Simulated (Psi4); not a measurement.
## N2: single-point calculation

N2, computed with CCSD(T)/aug-cc-pVDZ, RHF (Psi4 1.11).

The geometry comes from this level: PBE0-D4/def2-TZVP.

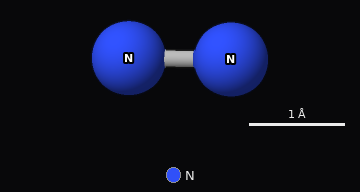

Fig. 1: The structure as given in the input (ball-and-stick view, seen at a tilt).

### Key numbers

- outcome: converged
- total energy: −109.292627 hartree
- SCF energy: −108.961486 hartree
- MP2 energy: −109.276248 hartree
- CCSD energy: −109.279480 hartree
- correlation energy: −0.331141 hartree
- (T) correction: −0.013147 hartree
- basis functions: 46
- T1 diagnostic: 0.013
- HOMO of the SCF reference: −16.84 eV
- LUMO of the SCF reference: 2.82 eV
- hardware: 1 thread of Intel Xeon (Sapphire Rapids), 64 GiB of memory available, shared host
- wall time: 4.5 s
- peak memory: 0.23 GiB

### The input (calc.py)
```python
import psi4

psi4.set_memory('1600 MB')
psi4.set_num_threads(1)
psi4.core.set_output_file('output.dat', False)

molecule = psi4.geometry("""
0 1
N      0.465500    -0.150300     0.239800
N     -0.465500     0.150300    -0.239800
symmetry c1
""")

psi4.set_options({
    'basis': 'aug-cc-pVDZ',
    'scf_type': 'pk',
    'num_frozen_docc': 2,
})

E, wfn = psi4.energy("ccsd(t)", molecule=molecule, return_wfn=True)
print('E =', round(E, 9))
```

Launch command:
```bash
python calc.py
```

### Log
```
=> Loading Basis Set <=

    Name: AUG-CC-PVDZ
    Role: ORBITAL
    Keyword: BASIS

         ---------------------------------------------------------
                                   SCF
                              RHF Reference
                        1 Threads,   1525 MiB Core
         ---------------------------------------------------------

  ==> Geometry <==

    Molecular point group: c1
    Full point group: D_inf_h

    Geometry (in Angstrom), charge = 0, multiplicity = 1:

       Center              X                  Y                   Z               Mass
    ------------   -----------------  -----------------  -----------------  -----------------
         N            0.544779202980     0.000000000000     0.000000000000    14.003074004430
         N           -0.544779202980    -0.000000000000    -0.000000000000    14.003074004430

  Running in c1 symmetry.

  Rotational constants: A = ************  B =      2.02816  C =      2.02816 [cm^-1]
  Rotational constants: A = ************  B =  60802.68807  C =  60802.68807 [MHz]
  Nuclear repulsion =   23.798341769446306

  Charge       = 0
  Multiplicity = 1
  Electrons    = 14
  Nalpha       = 7
  Nbeta        = 7

  ==> Algorithm <==

  SCF Algorithm Type is PK.
  DIIS enabled.
  MOM disabled.
  Fractional occupation disabled.
  Guess Type is SAD.
  Energy threshold   = 1.00e-08
  Density threshold  = 1.00e-08
  Integral threshold = 1.00e-12

  ==> Primary Basis <==

  Basis Set: AUG-CC-PVDZ
    Blend: AUG-CC-PVDZ
    Number of shells: 18
    Number of basis functions: 46
    Number of Cartesian functions: 50
    Spherical Harmonics?: true
    Max angular momentum: 2

  ==> Integral Setup <==

  Using in-core PK algorithm.
   Calculation information:
      Number of atoms:                   2
      Number of AO shells:              18
      Number of primitives:             50
      Number of atomic orbitals:        50
      Number of basis functions:        46

      Integral cutoff                 1.00e-12
      Number of threads:                 1

  Performing in-core PK
  Using 1169642 doubles for integral storage.
  We computed 14706 shell quartets total.
  Whereas there are 14706 unique shell quartets.

  ==> DiskJK: Disk-Based J/K Matrices <==

    J tasked:                  Yes
    K tasked:                  Yes
    wK tasked:                  No
    Memory [MiB]:             1144
    Schwarz Cutoff:          1E-12

  Minimum eigenvalue in the overlap matrix is 1.6581536476E-04.
  Reciprocal condition number of the overlap matrix is 3.9466821621E-05.
    Using symmetric orthogonalization.

  ==> Pre-Iterations <==

  SCF Guess: Superposition of Atomic Densities via on-the-fly atomic UHF (no occupation information).

   -------------------------
    Irrep   Nso     Nmo
   -------------------------
     A         46      46
   -------------------------
    Total      46      46
   -------------------------

  ==> Iterations <==

                        Total Energy        Delta E     RMS |[F,P]|

   @RHF iter SAD:  -108.05957784949406   -1.08060e+02   0.00000e+00
   @RHF iter   1:  -108.95513465191155   -8.95557e-01   2.16665e-03 DIIS/ADIIS
   @RHF iter   2:  -108.96124531077936   -6.11066e-03   3.99572e-04 DIIS/ADIIS
   @RHF iter   3:  -108.96147530968544   -2.29999e-04   7.48976e-05 DIIS
   @RHF iter   4:  -108.96148599946810   -1.06898e-05   1.40256e-05 DIIS
   @RHF iter   5:  -108.96148633940371   -3.39936e-07   3.23980e-06 DIIS
   @RHF iter   6:  -108.96148636208875   -2.26850e-08   3.91656e-07 DIIS
   @RHF iter   7:  -108.96148636244922   -3.60473e-10   3.27798e-08 DIIS
   @RHF iter   8:  -108.96148636245155   -2.33058e-12   2.96327e-09 DIIS
  Energy and wave function converged.

  ==> Post-Iterations <==

    Orbital Energies [Eh]
    ---------------------

    Doubly Occupied:

       1A    -15.695826     2A    -15.692230     3A     -1.485370
       4A     -0.778486     5A     -0.634998     6A     -0.618949
       7A     -0.618949

    Virtual:

       8A      0.103769     9A      0.126773    10A      0.126773
      11A      0.140282    12A      0.150120    13A      0.150120
      14A      0.196214    15A      0.255453    16A      0.255453
      17A      0.325517    18A      0.586378    19A      0.586378
      20A      0.689536    21A      0.720040    22A      0.801548
      23A      0.801548    24A      0.867493    25A      0.867493
      26A      0.946966    27A      0.984081    28A      0.984081
      29A      1.083933    30A      1.083933    31A      1.132334
      32A      1.349709    33A      1.384473    34A      1.384473
      35A      1.906423    36A      2.230071    37A      2.230071
      38A      2.240961    39A      2.240961    40A      2.657457
      41A      2.657457    42A      2.972848    43A      2.991540
      44A      3.141883    45A      3.141883    46A      3.363055

    Final Occupation by Irrep:
              A
    DOCC [     7 ]
    NA   [     7 ]
    NB   [     7 ]

  @RHF Final Energy:  -108.96148636245155

   => Energetics <=

    Nuclear Repulsion Energy =             23.7983417694463064
    One-Electron Energy =                -194.4700407148701515
    Two-Electron Energy =                  61.7102125829723036
    Total Energy =                       -108.9614863624515522

Computation Completed

Properties will be evaluated at   0.000000,   0.000000,   0.000000 [a0]

Properties computed using the SCF density matrix

 Multipole Moments:

 ------------------------------------------------------------------------------------
     Multipole            Electronic (a.u.)      Nuclear  (a.u.)        Total (a.u.)
 ------------------------------------------------------------------------------------

 L = 1.  Multiply by 2.5417464519 to convert [e a0] to [Debye]
 Dipole X            :          0.0000000            0.0000000            0.0000000
 Dipole Y            :          0.0000000            0.0000000            0.0000000
 Dipole Z            :         -0.0000000            0.0000000           -0.0000000
 Magnitude           :                                                    0.0000000

 ------------------------------------------------------------------------------------

	total time  =          1 seconds =       0.02 minutes
 MINTS: Wrapper to libmints.

   Calculation information:
      Number of threads:                 1
      Number of atoms:                   2
      Number of AO shells:              18
      Number of SO shells:              18
      Number of primitives:             50
      Number of atomic orbitals:        50
      Number of basis functions:        46

      Number of irreps:                  1
      Integral cutoff                 1.00e-12
      Number of functions per irrep: [  46 ]

 OEINTS: Overlap, kinetic, potential, dipole, and quadrupole integrals
         stored in file 35.

      Computing two-electron integrals...done
      Computed 144253 non-zero two-electron integrals.
        Stored in file 33.

	Wfn Parameters:
	--------------------
	Wavefunction         = CCSD_T
	Number of irreps     = 1
	Number of MOs        = 46
	Number of active MOs = 44
	AO-Basis             = NONE
	Semicanonical        = false
	Reference            = RHF
	Print Level          = 1

	IRREP	# MOs	# FZDC	# DOCC	# SOCC	# VIRT	# FZVR
	-----	-----	------	------	------	------	------
	 A	   46	    2	    5	    0	    39	    0
	Transforming integrals...
	IWL integrals will be deleted.
	(OO|OO)...
	Presorting SO-basis two-electron integrals.
	Sorting File: SO Ints (nn|nn) nbuckets = 1
	Constructing frozen core operators
	Starting first half-transformation.
	Sorting half-transformed integrals.
	First half integral transformation complete.
	Starting second half-transformation.
	Two-electron integral transformation complete.
	(OO|OV)...
	Starting second half-transformation.
	Two-electron integral transformation complete.
	(OO|VV)...
	Starting second half-transformation.
	Two-electron integral transformation complete.
	(OV|OO)...
	Starting first half-transformation.
	Sorting half-transformed integrals.
	First half integral transformation complete.
	Starting second half-transformation.
	Two-electron integral transformation complete.
	(OV|OV)...
	Starting second half-transformation.
	Two-electron integral transformation complete.
	(OV|VV)...
	Starting second half-transformation.
	Two-electron integral transformation complete.
	(VV|OO)...
	Starting first half-transformation.
	Sorting half-transformed integrals.
	First half integral transformation complete.
	Starting second half-transformation.
	Two-electron integral transformation complete.
	(VV|OV)...
	Starting second half-transformation.
	Two-electron integral transformation complete.
	(VV|VV)...
	Starting second half-transformation.
	Two-electron integral transformation complete.
	Frozen core energy     =   -101.12239784434314

	Size of irrep 0 of <ab|cd> integrals:      2.313 (MW) /     18.508 (MB)
	Total:                                     2.313 (MW) /     18.508 (MB)

	Size of irrep 0 of <ia|bc> integrals:      0.297 (MW) /      2.373 (MB)
	Total:                                     0.297 (MW) /      2.373 (MB)

	Size of irrep 0 of tijab amplitudes:       0.038 (MW) /      0.304 (MB)
	Total:                                     0.038 (MW) /      0.304 (MB)

	Nuclear Rep. energy          =     23.79834176944631
	SCF energy                   =   -108.96148636245155
	One-electron energy          =    -55.00135728548780
	Two-electron energy          =     23.36392699793326
	Reference energy             =   -108.96148636245138

	total time  =          0 seconds =       0.00 minutes
            **************************
            *                        *
            *        CCENERGY        *
            *                        *
            **************************

    Nuclear Rep. energy (wfn)     =   23.798341769446306
    SCF energy          (wfn)     = -108.961486362451552
    Reference energy    (file100) = -108.961486362451382

    Input parameters:
    -----------------
    Wave function   =     CCSD_T
    Reference wfn   =     RHF
    Brueckner       =     No
    Memory (Mbytes) =     1600.0
    Maxiter         =     50
    R_Convergence   =     1.0e-07
    E_Convergence   =     1.0e-06
    Restart         =     Yes
    DIIS            =     Yes
    AO Basis        =     NONE
    ABCD            =     NEW
    Cache Level     =     2
    Cache Type      =     LOW
    Print Level     =     1
    Num. of threads =     1
    # Amps to Print =     10
    Print MP2 Amps? =     No
    Analyze T2 Amps =     No
    Print Pair Ener =     No
    Local CC        =     No
    SCS-MP2         =     False
    SCSN-MP2        =     False
    SCS-CCSD        =     False

MP2 correlation energy -0.3147613303054912
                Solving CC Amplitude Equations
                ------------------------------
  Iter             Energy              RMS        T1Diag      D1Diag    New D1Diag    D2Diag
  ----     ---------------------    ---------   ----------  ----------  ----------   --------
     0        -0.314761330305491    0.000e+00    0.000000    0.000000    0.000000    0.159616
     1        -0.304288109058960    5.531e-02    0.010751    0.020778    0.020778    0.154373
     2        -0.315123021634254    2.215e-02    0.010913    0.020253    0.020253    0.164368
     3        -0.317650165290217    8.700e-03    0.012567    0.022841    0.022841    0.169848
     4        -0.317938077896892    2.323e-03    0.012758    0.023012    0.023012    0.171446
     5        -0.317992288644580    4.846e-04    0.012793    0.023054    0.023054    0.171752
     6        -0.317991039503045    1.123e-04    0.012786    0.023047    0.023047    0.171771
     7        -0.317993942555148    2.501e-05    0.012784    0.023046    0.023046    0.171778
     8        -0.317994029974421    6.907e-06    0.012784    0.023046    0.023046    0.171779
     9        -0.317993850289124    1.624e-06    0.012784    0.023046    0.023046    0.171779
    10        -0.317993890833719    5.014e-07    0.012783    0.023046    0.023046    0.171779
    11        -0.317993888098169    1.511e-07    0.012783    0.023046    0.023046    0.171779
    12        -0.317993892554557    4.188e-08    0.012783    0.023046    0.023046    0.171779

    Iterations converged.

    Largest TIA Amplitudes:
              3  21         0.0185307373
              4  22        -0.0185307373
              2   3        -0.0167938917
              3  29         0.0095103182
              4  28        -0.0095103182
              1  13        -0.0091182170
              3   5         0.0088327783
              4   4        -0.0088327783
              2   6         0.0080058757
              1  24         0.0075587087

    Largest TIjAb Amplitudes:
      3   3   1   1        -0.0522837133
      4   4   2   2        -0.0522837133
      3   3   1   7        -0.0502874660
      3   3   7   1        -0.0502874660
      4   4   2   8        -0.0502874660
      4   4   8   2        -0.0502874660
      3   3   7   7        -0.0491568167
      4   4   8   8        -0.0491568167
      3   4   1   2         0.0322966932
      4   3   2   1         0.0322966932

    SCF energy       (wfn)                    = -108.961486362451552
    Reference energy (file100)                = -108.961486362451382

    Opposite-spin MP2 correlation energy      =   -0.230943790422558
    Same-spin MP2 correlation energy          =   -0.083817539882933
    Singles MP2 correlation energy            =   -0.000000000000000
    MP2 correlation energy                    =   -0.314761330305491
      * MP2 total energy                      = -109.276247692756868

    Opposite-spin CCSD correlation energy     =   -0.249296002835489
    Same-spin CCSD correlation energy         =   -0.068697889719068
    Singles CCSD correlation energy           =    0.000000000000000
    CCSD correlation energy                   =   -0.317993892554557
      * CCSD total energy                     = -109.279480255005936

            **************************
            *                        *
            *        CCTRIPLES       *
            *                        *
            **************************

    Wave function   =    CCSD_T
    Reference wfn   =      RHF

    Nuclear Rep. energy (wfn)                =   23.798341769446306
    SCF energy          (wfn)                = -108.961486362451552
    Reference energy    (file100)            = -108.961486362451382
    CCSD energy         (file100)            =   -0.317993892554557
    Total CCSD energy   (file100)            = -109.279480255005936

    Number of ijk index combinations:               35
    Approx. words needed per explicit thread:          237276
    Number of threads for explicit ijk threading:    1

    MKL num_threads set to 1 for explicit threading.

    (T) energy                                =   -0.013146614430902
      * CCSD(T) total energy                  = -109.292626869436845
```

### Standard output
```
E = -109.292626869
```

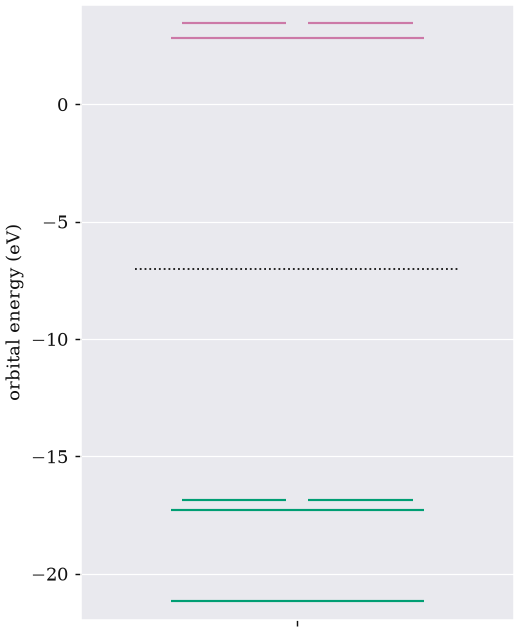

Fig. 2: Orbital energies near the frontier (SCF reference); the dotted line parts filled from empty levels, and levels within 0.02 eV of each other stand side by side. Highest filled −16.84 eV, lowest empty 2.82 eV, 19.66 eV apart.
